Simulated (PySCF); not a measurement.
## Electronic structure of C3H3CuF3N (Cu(CNMe)(CF3)) in real space

```xyz
11

Cu    0.0131   -0.0224   -1.2804
C     0.0046   -0.0367    0.5652
N    -0.0009   -0.0346    1.7292
C    -0.0080   -0.0265    3.1358
H    -0.9159    0.4750    3.5000
H     0.8756    0.5104    3.5088
H     0.0085   -1.0587    3.5138
C     0.0261    0.0144   -3.2448
F    -1.0593   -0.5634   -3.8284
F     1.0921   -0.6176   -3.8072
F     0.0623    1.2746   -3.7611
```

Geometry: PBE0-D3(BJ)/def2-SVP.

Level of theory: wB97X-D/def2-SVPD, SCF density, gas phase in PySCF.

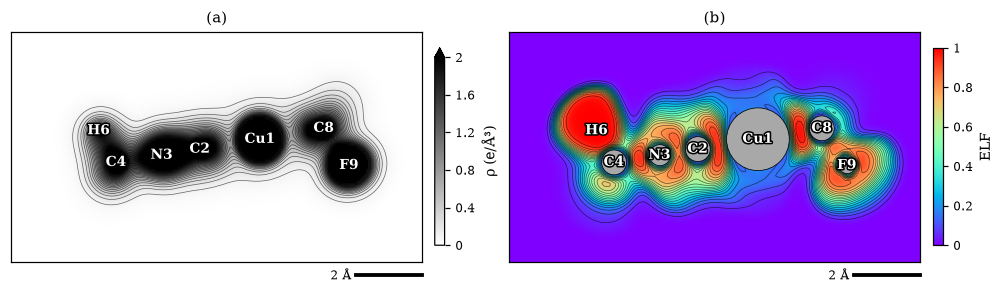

Figure 1. (a) total electron density; (b) electron localisation function on the plane of atoms Cu1, C8 and F9. Grey discs cover the atomic cores in the ELF map.

Interpret the plot.

The plane passes through Cu, C, N, H and F nuclei.
C–N (1.16 Å): ρ is about 3.3 e/Å³ halfway; the ELF peaks at about 0.85 between the atoms; a multiple bond.
C–F (1.36 Å): the density is about 2.2 e/Å³ at the midpoint, with its minimum of 1.7 e/Å³ about 0.5 Å from C; the ELF peaks at about 0.85 between the atoms; a polar covalent bond.
C–Cu (1.85 Å): ρ at the midpoint is about 0.81 e/Å³; the ELF peaks at about 0.95 in the valence shell of C, 0.6 Å from its nucleus, and is about 0.25 at the midpoint.
C–H (1.10 Å): ρ at the midpoint is about 2 e/Å³; the ELF climbs to about 1 towards the hydrogen, as it does in any bond to H; an ordinary covalent bond to hydrogen.
C–Cu (1.96 Å): the density is about 0.78 e/Å³ at the midpoint; the ELF peaks at about 1 in the valence shell of C, 0.7 Å from its nucleus, and is about 0.40 at the midpoint.
The ELF also peaks beside F9, away from the bonds: lone-pair regions.

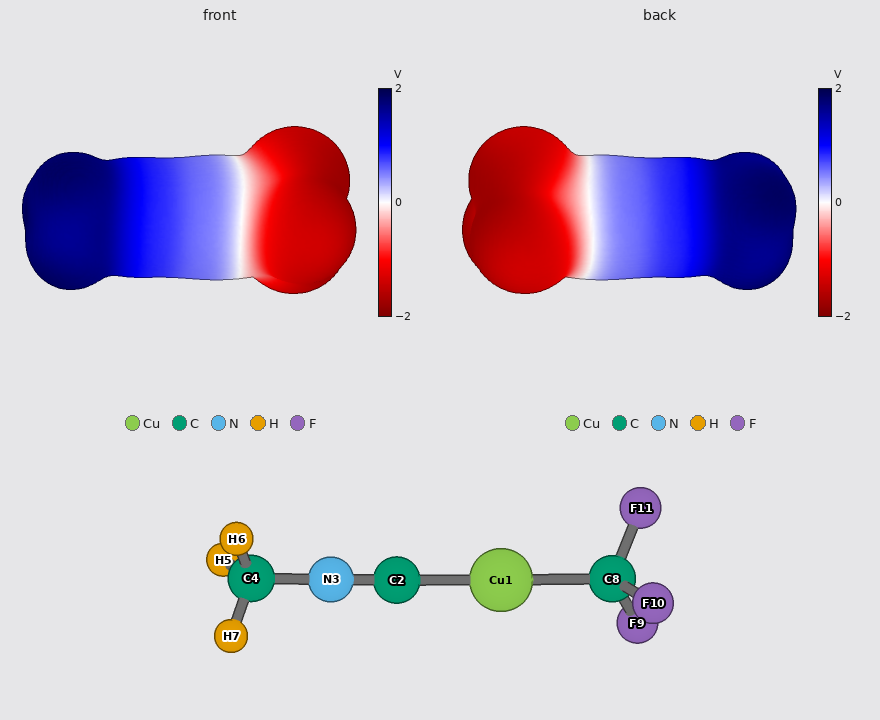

Figure 2. The electrostatic potential painted on the density surface at 0.001 e/bohr³, seen from the front and from behind; red is negative and blue positive. The bare structure is drawn below in the same view.

Describe the electrostatic potential map.

The most negative region (about −1.7 V, or −39 kcal/mol for a unit charge) lies over F9, F10 and F11, the most positive (about +1.9 V, or +44 kcal/mol for a unit charge) over C4, H5, H6 and H7.

What dipole moment does the calculation give?

Its dipole moment is 11.77 D.

The TDDFT wB97X-D/def2-SVPD run behind this (11 atoms in its input) needed 70 s on one thread of Arm Neoverse V1, with a peak memory of 0.96 GiB. The host was shared with other jobs.
